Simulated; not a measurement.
# Where B sits on Cu(111)

B atoms on one face of a Cu(111) slab of four planes, one for every four atoms of the outermost plane. The atoms were relaxed with PBE. Deeper planes are drawn paler.

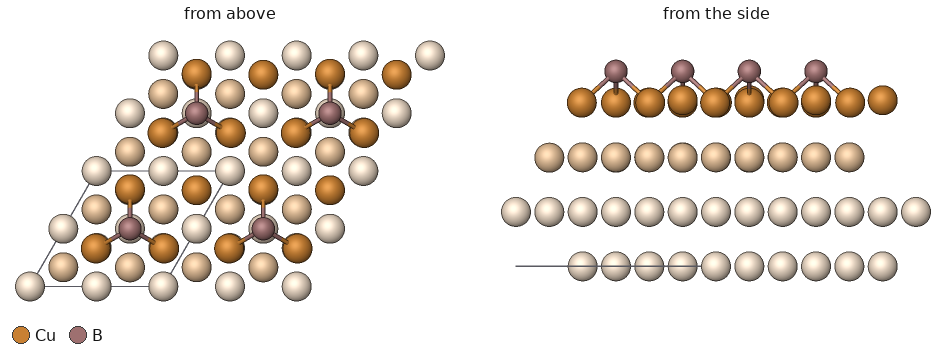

Each B sits in a hollow between three atoms, 1.18 Å above the outermost plane of Cu, with B–Cu distances of 1.93 Å. No atom of the second plane lies below it, which makes it the fcc hollow. Whether another site would be lower in energy isn't told by this run.

Run time: 1.7 min on 4 threads of Intel Xeon Platinum 8488C (Sapphire Rapids), shared host (relaxation of atoms and DOS, PBE, Cu16B, 17 atoms, k-mesh 6×6×1, cutoff 420 eV).
